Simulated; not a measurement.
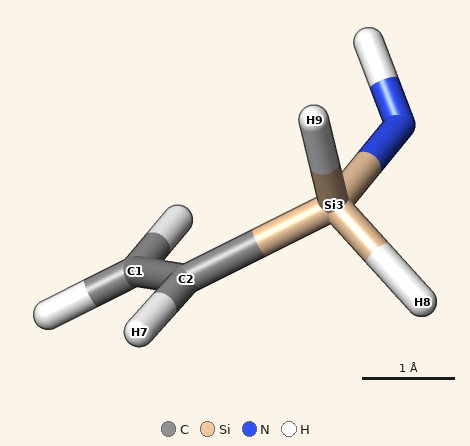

The structure as given in the input (stick view, seen at a tilt; atoms are numbered from 1 in the order of the input). Bond lengths as drawn: C–C 1.33 Å, C–H 1.09 Å, C–Si 1.86 Å, H–N 1.01 Å, H–Si 1.49 Å and N–Si 1.72 Å.

# Geometry relaxation of C$_{2}$H$_{6}$NSi

The run: geometry relaxation of C$_{2}$H$_{6}$NSi, multiplicity 2. Method and program: PBE0/def2-SVP, UKS.

Figures and captions count atoms from 1; the log counts them from 0 in places.

## Input
```yaml
crystal:
  periodic: [false, false, false]
  atoms:
    - {symbol: C, position_ang: [-0.676100, 1.337000, -0.945000]}
    - {symbol: C, position_ang: [0.089300, 1.208600, 0.135100]}
    - {symbol: Si, position_ang: [0.596500, -0.444500, 0.832600]}
    - {symbol: N, position_ang: [0.002900, -1.803700, -0.028600]}
    - {symbol: H, position_ang: [-0.967100, 2.304600, -1.344700]}
    - {symbol: H, position_ang: [-1.046800, 0.465600, -1.479100]}
    - {symbol: H, position_ang: [0.433000, 2.116700, 0.631600]}
    - {symbol: H, position_ang: [0.099500, -0.536600, 2.232600]}
    - {symbol: H, position_ang: [2.083200, -0.516700, 0.836000]}
    - {symbol: H, position_ang: [0.404900, -2.086000, -0.906300]}
basis:
  gaussian: {orbitals: def2-SVP}
magnetization: {spin_polarized: true, initial_magnetization: 1}
hamiltonian: {xc: pbe0}
relax: {}
```

Launch command:
```bash
dft run in.yaml --threads 1 --pin off --max-ram 3480MiB --events-out events.jsonl --progress --plain --runs-dir runs
```

## Output
```
The last accepted step is kept in runs//last_step.txt (removed where the run ends without a failure and the disk answers)
Functional definition: PBE0
  name "PBE0"
  parameter a = 0.25
  parameter kappa = 0.804
  parameter beta = 0.06672455060314922
  exchange = (1 - a)*pbe_x(kappa = kappa, mu = beta*pi^2/3) + a*exact_x
  correlation = pbe_c(beta = beta)
992 factors; integrals over basis functions are off by at most 6.5e-4 eV
mean field evaluation 1: about -11517.2538 eV, gradient 3.6e1 eV
mean field evaluation 2: about -11513.4741 eV, gradient 4.5e1 eV
mean field evaluation 4: about -11523.8959 eV, gradient 3.9e0 eV
mean field evaluation 8: about -11524.0071 eV, gradient 2.6e-1 eV
mean field evaluation 16: about -11524.0169 eV, gradient 4.7e-3 eV
mean field evaluation 32: about -11523.8995 eV, gradient 1.4e0 eV
mean field -11524.01689187 eV, -423.4998095170 hartree, gradient 2.8e-5 eV, S^2 0.753531; 2 other end points of the search recorded, 0 dependent functions left out
the calculation of the forces begins
reference -11524.01691882 eV, -423.4998105075 hartree; 20, 19 occupied and 70, 71 virtual orbitals, 992 factors
relax step   1: F+E_penalty+E_count = -11524.01689187 eV  Δ(F+E_penalty+E_count) = +0.000e0 eV  max|allowed force component| = 9.755e-1 eV/Å  Δτ_max = 0.0000 Å  (57 SCF iters, accepted)
these checks for a lower state are left out or cut short: starts, cluster_reference, orbital_swaps, neighbouring_geometries, increment
992 factors; integrals over basis functions are off by at most 6.9e-4 eV
mean field -11524.08019526 eV, -423.5021358735 hartree, gradient 1.1e-5 eV, S^2 0.753568; 0 other end points of the search recorded, 0 dependent functions left out
[... from here on the field's lines of each further geometry are left out, up to the last ...]
relax step   2: F+E_penalty+E_count = -11524.08019526 eV  Δ(F+E_penalty+E_count) = -6.330e-2 eV  max|allowed force component| = 7.139e-1 eV/Å  Δτ_max = 0.1506 Å  (42 SCF iters, accepted)
relax step   3: F+E_penalty+E_count = -11524.09205682 eV  Δ(F+E_penalty+E_count) = -1.186e-2 eV  max|allowed force component| = 6.297e-1 eV/Å  Δτ_max = 0.1273 Å  (41 SCF iters, accepted)
relax step   4: F+E_penalty+E_count = -11524.08743937 eV  Δ(F+E_penalty+E_count) = +4.617e-3 eV  max|allowed force component| = 5.045e-1 eV/Å  Δτ_max = 0.1559 Å  (44 SCF iters, rejected (line search))
relax step   5: F+E_penalty+E_count = -11524.11100624 eV  Δ(F+E_penalty+E_count) = -1.895e-2 eV  max|allowed force component| = 5.195e-1 eV/Å  Δτ_max = 0.0757 Å  (40 SCF iters, accepted)
relax step   6: F+E_penalty+E_count = -11524.12075922 eV  Δ(F+E_penalty+E_count) = -9.753e-3 eV  max|allowed force component| = 1.065e-1 eV/Å  Δτ_max = 0.0860 Å  (41 SCF iters, accepted)
relax step   7: F+E_penalty+E_count = -11524.11578752 eV  Δ(F+E_penalty+E_count) = +4.972e-3 eV  max|allowed force component| = 2.209e-1 eV/Å  Δτ_max = 0.0710 Å  (40 SCF iters, rejected (line search))
relax step   8: F+E_penalty+E_count = -11524.12371181 eV  Δ(F+E_penalty+E_count) = -2.953e-3 eV  max|allowed force component| = 5.424e-2 eV/Å  Δτ_max = 0.0347 Å  (42 SCF iters, accepted)
relax step   9: F+E_penalty+E_count = -11524.12532246 eV  Δ(F+E_penalty+E_count) = -1.611e-3 eV  max|allowed force component| = 6.722e-2 eV/Å  Δτ_max = 0.0750 Å  (42 SCF iters, accepted)
relax step  10: F+E_penalty+E_count = -11524.10060801 eV  Δ(F+E_penalty+E_count) = +2.471e-2 eV  max|allowed force component| = 6.030e-1 eV/Å  Δτ_max = 0.0325 Å  (41 SCF iters, rejected (line search))
relax step  11: F+E_penalty+E_count = -11524.12571547 eV  Δ(F+E_penalty+E_count) = -3.930e-4 eV  max|allowed force component| = 5.242e-2 eV/Å  Δτ_max = 0.0162 Å  (37 SCF iters, accepted)
relax step  12: F+E_penalty+E_count = -11524.12623217 eV  Δ(F+E_penalty+E_count) = -5.167e-4 eV  max|allowed force component| = 8.659e-2 eV/Å  Δτ_max = 0.0549 Å  (40 SCF iters, accepted)
relax step  13: F+E_penalty+E_count = -11524.12612383 eV  Δ(F+E_penalty+E_count) = +1.083e-4 eV  max|allowed force component| = 8.155e-2 eV/Å  Δτ_max = 0.0519 Å  (40 SCF iters, rejected (line search))
relax step  14: F+E_penalty+E_count = -11524.12629853 eV  Δ(F+E_penalty+E_count) = -6.636e-5 eV  max|allowed force component| = 1.372e-1 eV/Å  Δτ_max = 0.0253 Å  (41 SCF iters, accepted)
relax step  15: F+E_penalty+E_count = -11524.12649493 eV  Δ(F+E_penalty+E_count) = -1.964e-4 eV  max|allowed force component| = 3.364e-2 eV/Å  Δτ_max = 0.0326 Å  (41 SCF iters, accepted)
relax step  16: F+E_penalty+E_count = -11524.12664304 eV  Δ(F+E_penalty+E_count) = -1.481e-4 eV  max|allowed force component| = 5.553e-2 eV/Å  Δτ_max = 0.0221 Å  (36 SCF iters, accepted)
the calculation of the forces begins
reference -11524.12679249 eV, -423.5038482902 hartree; 20, 19 occupied and 70, 71 virtual orbitals, 992 factors
relax step  17: F+E_penalty+E_count = -11524.12676609 eV  Δ(F+E_penalty+E_count) = -1.231e-4 eV  max|allowed force component| = 4.283e-3 eV/Å  Δτ_max = 0.0073 Å  (35 SCF iters, accepted)
992 factors; integrals over basis functions are off by at most 7.1e-4 eV
mean field evaluation 160: about -11524.1267 eV, gradient 1.6e-2 eV
```

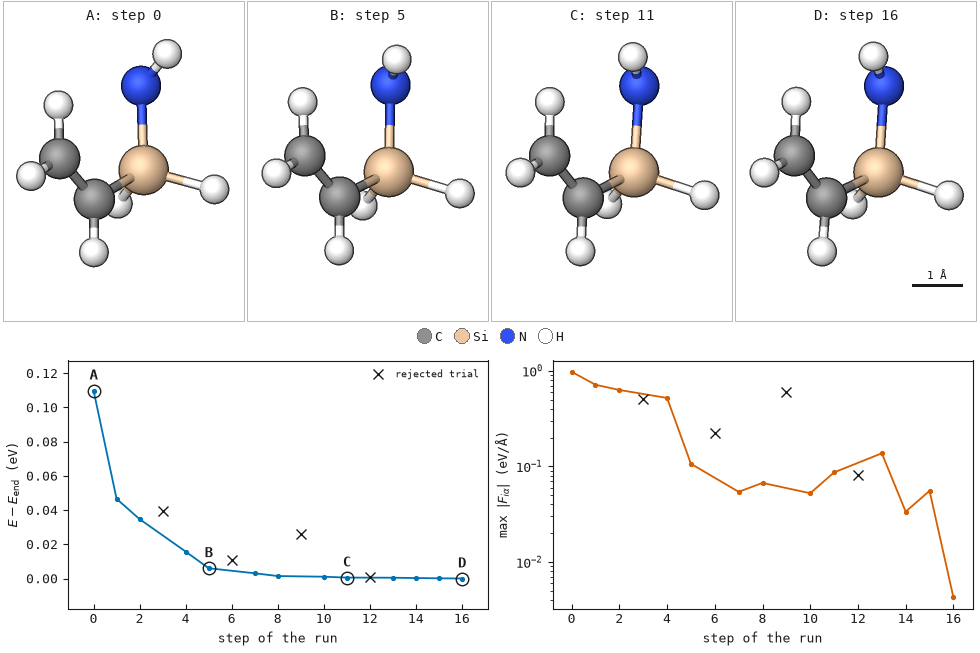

Frames of the relaxation (ball-and-stick view, seen at a tilt) above the curves, on which the letters mark them (the first geometry is step 0 here and step 1 in the log).

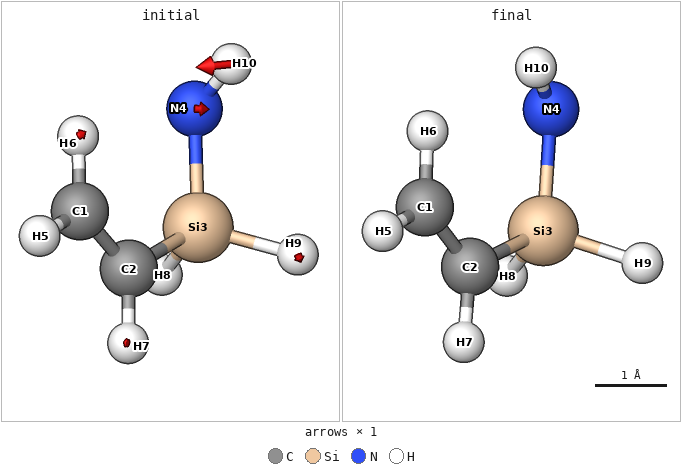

Before (left) and after (right) the relaxation, at one scale (ball-and-stick view, seen at a tilt). The red arrows give the displacements, at true length. The atom that moves furthest after the best rigid fit is H10 (0.55 Å). Largest moves by element: H 0.55 Å, N 0.23 Å, C 0.08 Å, Si 0.08 Å. Distances before and after: Si3–N4 1.715 → 1.762 Å, N4–H10 1.006 → 1.028 Å, Si3–H9 1.488 → 1.501 Å, C2–Si3 1.865 → 1.874 Å. Among the angles that change: Si3–N4–H10 121.5° → 114.9°, N4–Si3–H9 108.0° → 105.4°. After 16 geometry steps the energy has fallen by 0.110 eV. Largest force component: 0.98 eV/Å at the start, 0.0043 eV/Å at the end. The line search rejected the trial steps at points 3, 6, 9, 12 (counted from 0) and went back. (Atoms are counted from 1 in the order of the input.)

```
mean field -11524.12676609 eV, -423.5038473202 hartree, gradient 1.9e-5 eV, S^2 0.753879; 3 other end points of the search recorded, 0 dependent functions left out
the calculation of the forces begins
reference -11524.12679249 eV, -423.5038482902 hartree; 20, 19 occupied and 70, 71 virtual orbitals, 992 factors
Total energy: -11524.12679249 eV, -423.5038482902 hartree
Atom 0 at    -0.633635     1.281434    -0.989399 Å, force     0.001118    -0.001690     0.002993 eV/Å
Atom 1 at     0.084539     1.175490     0.133948 Å, force     0.001945     0.001289     0.001565 eV/Å
Atom 2 at     0.656374    -0.446516     0.878709 Å, force    -0.000370    -0.000596    -0.002383 eV/Å
Atom 3 at     0.195433    -1.906421     0.006951 Å, force    -0.000426    -0.004042    -0.000449 eV/Å
Atom 4 at    -0.950939     2.248898    -1.393969 Å, force     0.000466     0.004283     0.000724 eV/Å
Atom 5 at    -0.945333     0.401816    -1.565315 Å, force    -0.000717    -0.002755    -0.001500 eV/Å
Atom 6 at     0.354427     2.102724     0.659273 Å, force    -0.003106     0.002623    -0.003242 eV/Å
Atom 7 at     0.144391    -0.573444     2.275949 Å, force    -0.000880     0.000081     0.001444 eV/Å
Atom 8 at     2.155409    -0.476431     0.941002 Å, force     0.002344    -0.000213     0.000675 eV/Å
Atom 9 at    -0.041366    -1.762549    -0.982950 Å, force    -0.000373     0.001019     0.000174 eV/Å
Dipole moment:    -0.073881     0.348504    -0.248485 e Å
```

## Trajectory as extended XYZ (Å, eV, eV/Å), 11 of the 17 frames kept, from step=1 to step=17
```
10
Properties=species:S:1:pos:R:3:forces:R:3 step=1 energy=-11524.01689
C    -0.6761    1.3370   -0.9450   -0.0944  -0.0315  -0.1584
C     0.0893    1.2086    0.1351    0.0432  -0.2037  -0.0293
Si    0.5965   -0.4445    0.8326    0.4231   0.6829   0.6108
N     0.0029   -1.8037   -0.0286   -0.9755  -0.7435   0.2156
H    -0.9671    2.3046   -1.3447   -0.0888   0.3008  -0.1148
H    -1.0468    0.4656   -1.4791   -0.1545  -0.2087  -0.1975
H     0.4330    2.1167    0.6316    0.1182   0.1783   0.2105
H     0.0995   -0.5366    2.2326    0.0239   0.0022   0.0906
H     2.0832   -0.5167    0.8360    0.3005   0.0220   0.1208
H     0.4049   -2.0860   -0.9063    0.4042   0.0011  -0.7483
10
Properties=species:S:1:pos:R:3:forces:R:3 step=3 energy=-11524.09206
C    -0.6873    1.2865   -0.9578    0.2534  -0.0399  -0.1454
C     0.0816    1.1738    0.1331    0.0518   0.0685  -0.0427
Si    0.6363   -0.4506    0.8891    0.0377   0.1504  -0.0544
N    -0.0142   -1.8099   -0.0191    0.0502  -0.3350  -0.5447
H    -0.9677    2.2616   -1.3764   -0.0328  -0.0512   0.0670
H    -1.0145    0.4084   -1.5317   -0.1058   0.0783   0.1412
H     0.4273    2.0970    0.6234   -0.1129  -0.0291   0.0099
H     0.1489   -0.5369    2.2968    0.0038  -0.0193  -0.0232
H     2.1406   -0.5106    0.9272   -0.0716  -0.0205  -0.0374
H     0.2683   -1.8744   -1.0205   -0.0738   0.1979   0.6297
10
Properties=species:S:1:pos:R:3:forces:R:3 step=4 energy=-11524.08744 accepted=F
C    -0.6394    1.2868   -0.9950   -0.1499   0.0309  -0.1005
C     0.0724    1.1464    0.1291   -0.0967   0.1587  -0.2624
Si    0.6361   -0.4671    0.8811    0.0810   0.0309   0.5045
N     0.0270   -1.9075    0.0662    0.1480   0.1213  -0.4265
H    -0.9615    2.2693   -1.3496    0.0638   0.1551  -0.0184
H    -0.9751    0.4645   -1.6350    0.0567  -0.2205   0.1289
H     0.3288    2.0867    0.6366    0.0603  -0.0985   0.1877
H     0.1953   -0.5472    2.3052    0.0260   0.1002  -0.0006
H     2.1405   -0.5273    0.8698   -0.0526  -0.0445  -0.0438
H     0.1951   -1.7598   -0.9442   -0.1365  -0.2335   0.0311
10
Properties=species:S:1:pos:R:3:forces:R:3 step=6 energy=-11524.12076
C    -0.6700    1.2807   -0.9748   -0.0076   0.0250   0.0118
C     0.0996    1.1622    0.1121    0.0016   0.0614   0.1065
Si    0.6219   -0.4550    0.8962    0.0040  -0.0871  -0.0938
N     0.0922   -1.8867    0.0005    0.0462   0.0560   0.0297
H    -0.9582    2.2552   -1.3818    0.0167   0.0440  -0.0188
H    -1.0619    0.4119   -1.5130   -0.0133  -0.0678  -0.0086
H     0.4466    2.0834    0.6034   -0.0329   0.0085  -0.0389
H     0.1183   -0.5477    2.2973   -0.0090   0.0172  -0.0171
H     2.1219   -0.5087    0.9380    0.0151  -0.0333   0.0219
H     0.2090   -1.7503   -1.0137   -0.0208  -0.0239   0.0073
10
Properties=species:S:1:pos:R:3:forces:R:3 step=7 energy=-11524.11579 accepted=F
C    -0.6739    1.2748   -0.9643    0.0151   0.0004   0.0744
C     0.1037    1.1761    0.1209    0.0500  -0.0498  -0.1742
Si    0.6424   -0.4525    0.8733   -0.1369   0.0023   0.2209
N     0.1354   -1.8909   -0.0191    0.0606   0.0713   0.0898
H    -0.9511    2.2414   -1.3967   -0.0631   0.0363   0.0158
H    -1.0839    0.3928   -1.4697    0.0535  -0.0126  -0.0505
H     0.4468    2.1072    0.5915    0.0478   0.0115   0.0041
H     0.1029   -0.5368    2.2588   -0.0450  -0.0586   0.0684
H     2.1341   -0.5357    1.0025    0.0425   0.0333  -0.1112
H     0.1630   -1.7313   -1.0330   -0.0244  -0.0341  -0.1375
10
Properties=species:S:1:pos:R:3:forces:R:3 step=9 energy=-11524.12532
C    -0.6642    1.2768   -0.9728    0.0150   0.0049   0.0212
C     0.1044    1.1726    0.1174    0.0178   0.0082   0.0133
Si    0.6401   -0.4504    0.8873   -0.0179   0.0026   0.0032
N     0.1616   -1.8948   -0.0050    0.0085   0.0086  -0.0672
H    -0.9597    2.2472   -1.3873   -0.0042  -0.0093  -0.0083
H    -1.0417    0.3955   -1.5051   -0.0009   0.0056  -0.0057
H     0.4373    2.1025    0.6007   -0.0108  -0.0030  -0.0050
H     0.1016   -0.5615    2.2751    0.0023   0.0041  -0.0013
H     2.1383   -0.5056    0.9753   -0.0052   0.0039  -0.0089
H     0.1017   -1.7372   -1.0214   -0.0045  -0.0256   0.0587
10
Properties=species:S:1:pos:R:3:forces:R:3 step=11 energy=-11524.12572
C    -0.6605    1.2776   -0.9736    0.0051  -0.0007   0.0098
C     0.1033    1.1741    0.1198    0.0083   0.0019   0.0041
Si    0.6413   -0.4496    0.8859   -0.0135   0.0036   0.0096
N     0.1658   -1.8962   -0.0034    0.0057   0.0025  -0.0524
H    -0.9595    2.2468   -1.3879   -0.0014   0.0008  -0.0058
H    -1.0313    0.3961   -1.5104    0.0023   0.0032  -0.0020
H     0.4292    2.1039    0.6072   -0.0058   0.0018  -0.0001
H     0.1046   -0.5625    2.2744    0.0046   0.0030  -0.0026
H     2.1396   -0.5023    0.9709   -0.0017   0.0013  -0.0052
H     0.0867   -1.7428   -1.0186   -0.0035  -0.0173   0.0446
10
Properties=species:S:1:pos:R:3:forces:R:3 step=12 energy=-11524.12623
C    -0.6525    1.2802   -0.9771    0.0271  -0.0124  -0.0313
C     0.0974    1.1770    0.1257   -0.0161  -0.0066   0.0092
Si    0.6456   -0.4477    0.8827    0.0140   0.0073   0.0095
N     0.1832   -1.9017    0.0011   -0.0165   0.0014  -0.0866
H    -0.9554    2.2481   -1.3916   -0.0093   0.0046   0.0070
H    -0.9992    0.3983   -1.5304   -0.0018   0.0143   0.0188
H     0.4033    2.1066    0.6267   -0.0035  -0.0043  -0.0026
H     0.1178   -0.5681    2.2747    0.0009   0.0027  -0.0093
H     2.1445   -0.4915    0.9605   -0.0042   0.0023  -0.0004
H     0.0346   -1.7562   -1.0080    0.0093  -0.0092   0.0856
10
Properties=species:S:1:pos:R:3:forces:R:3 step=14 energy=-11524.12630
C    -0.6466    1.2808   -0.9810    0.0221  -0.0124  -0.0221
C     0.0916    1.1765    0.1297    0.0000  -0.0009  -0.0050
Si    0.6494   -0.4476    0.8809   -0.0024   0.0017   0.0076
N     0.1847   -1.9031    0.0028    0.0272  -0.0166   0.1370
H    -0.9533    2.2489   -1.3925   -0.0077   0.0009   0.0071
H    -0.9803    0.3996   -1.5433   -0.0015   0.0160   0.0181
H     0.3862    2.1056    0.6387   -0.0089  -0.0077  -0.0026
H     0.1270   -0.5690    2.2747    0.0054  -0.0011  -0.0031
H     2.1487   -0.4872    0.9514   -0.0070   0.0013   0.0000
H     0.0119   -1.7594   -0.9971   -0.0272   0.0188  -0.1371
10
Properties=species:S:1:pos:R:3:forces:R:3 step=15 energy=-11524.12650
C    -0.6364    1.2807   -0.9886   -0.0192   0.0089  -0.0072
C     0.0846    1.1736    0.1322    0.0120   0.0138   0.0336
Si    0.6544   -0.4476    0.8806   -0.0137  -0.0066   0.0012
N     0.1878   -1.9053    0.0068    0.0034   0.0025  -0.0051
H    -0.9444    2.2499   -1.3968   -0.0110  -0.0036   0.0084
H    -0.9627    0.4017   -1.5564    0.0134  -0.0141  -0.0246
H     0.3578    2.1018    0.6542    0.0202   0.0007  -0.0084
H     0.1442   -0.5712    2.2786   -0.0031  -0.0006   0.0003
H     2.1538   -0.4810    0.9431   -0.0028   0.0024  -0.0066
H    -0.0197   -1.7576   -0.9894    0.0007  -0.0034   0.0084
10
Properties=species:S:1:pos:R:3:forces:R:3 step=17 energy=-11524.12677
C    -0.6336    1.2814   -0.9894    0.0011  -0.0017   0.0030
C     0.0845    1.1755    0.1339    0.0019   0.0013   0.0016
Si    0.6564   -0.4465    0.8787   -0.0004  -0.0006  -0.0024
N     0.1954   -1.9064    0.0070   -0.0004  -0.0040  -0.0004
H    -0.9509    2.2489   -1.3940    0.0005   0.0043   0.0007
H    -0.9453    0.4018   -1.5653   -0.0007  -0.0028  -0.0015
H     0.3544    2.1027    0.6593   -0.0031   0.0026  -0.0032
H     0.1444   -0.5734    2.2759   -0.0009   0.0001   0.0014
H     2.1554   -0.4764    0.9410    0.0023  -0.0002   0.0007
H    -0.0414   -1.7625   -0.9829   -0.0004   0.0010   0.0002
```

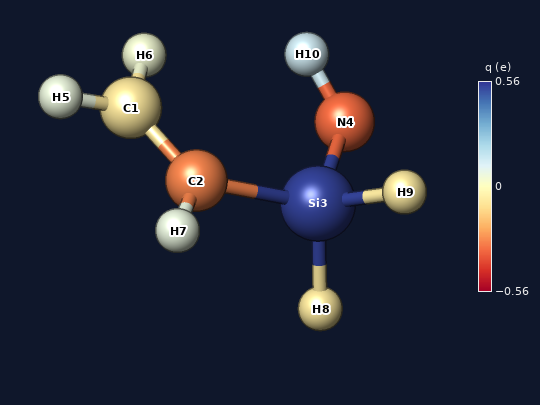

Mulliken charges, as the colour of each atom (ball-and-stick view, seen at a tilt; atoms are numbered from 1 in the order of the input). By element: C −0.29 to −0.08, Si +0.53, N −0.33 and H −0.07 to +0.14 e.

## Key numbers

```json
{"quantity": "outcome", "value": "converged"}
{"quantity": "total energy", "value": "−423.503848 hartree"}
{"quantity": "basis functions", "value": "90"}
{"quantity": "largest force", "value": "0.005 eV/Å"}
{"quantity": "⟨S²⟩", "value": "0.754"}
{"quantity": "SCF solution under orbital rotations", "value": "stable"}
{"quantity": "dipole moment", "value": "2.09 D"}
{"quantity": "hardware", "value": "1 thread of Arm Neoverse V2, 24 GiB of memory available, shared host"}
{"quantity": "wall time", "value": "85 s"}
{"quantity": "peak memory", "value": "0.24 GiB"}
```
